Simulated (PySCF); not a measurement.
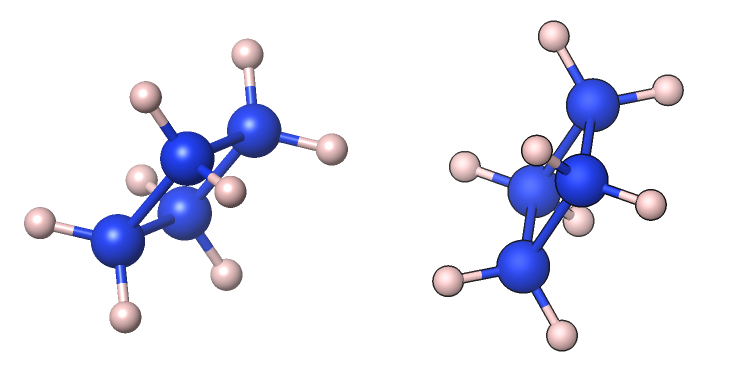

The same structure drawn twice, from different directions. Colours: silicon blue, hydrogen pink.

Computed geometry: PBE0-D3(BJ)/def2-SVP optimisation. No frequency run is at hand to confirm it as a minimum.

Q: Count the atoms of each element.

A: Si₄H₈, 12 atoms: 4 silicon and 8 hydrogen.

Q: Give a SMILES string for it.

A: [SiH2]1[SiH2][SiH2][SiH2]1

Q: How many atoms are distinct by symmetry?

A: 2: 4 Si, 8 H.

Q: Name some functional groups or characteristic bonds that it holds.

A: Among them: Si–H bond.

Q: What is the point group of this geometry?

A: D4h.

Timing: the PBE0-D3(BJ)/def2-SVP geometry optimisation behind this (12 atoms in its input) needed 23 s (wall time) on one thread of Arm Neoverse V1, with a peak memory of 0.47 GiB. The host was shared with other jobs.
